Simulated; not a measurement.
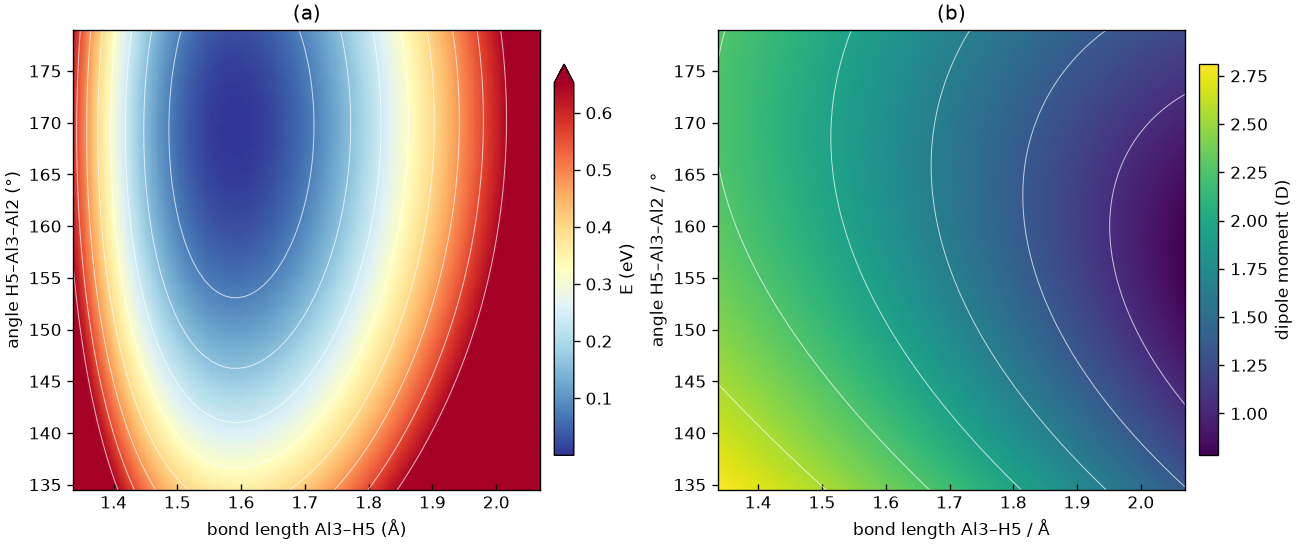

Al₂ClHSe, SMILES [Cl][Al]1[AlH][Se]1. The first coordinate is: bond length Al3–H5; the second: angle H5–Al3–Al2. Nothing is relaxed (all other coordinates rigid). The scan uses a 15 × 15 grid. Energies: eV, counted from the relaxed molecule at the same level. Theory: RKS PBE-D4/def2-TZVP.

Panel (a) is the energy; panel (b) is the computed dipole moment, in D.

In the figure: a smooth colour map with a few white contour lines, one colour for all values above the top of the scale. Between grid points the surface is interpolated.

### How does the dipole moment vary over the map, and what is it at the lowest grid point?

Leaving out the highest fifth of the energies, it runs from 1.02 D at bond length Al3–H5 = 1.964 Å, angle H5–Al3–Al2 = 159.9° to 2.66 D at bond length Al3–H5 = 1.441 Å, angle H5–Al3–Al2 = 134.5°. At the lowest grid point, bond length Al3–H5 = 1.598 Å, angle H5–Al3–Al2 = 169.5°, it is 1.80 D.

Time and hardware: the run behind this (5 atoms in its input) took 21 min of wall time on one thread of Arm Neoverse V2. Command: `dft run input.yaml --threads 1 --pin off --max-ram 2560MiB --backend cpu --events-out ev --progress --plain --runs-dir out`. The host was shared with other jobs. The program was a development build.
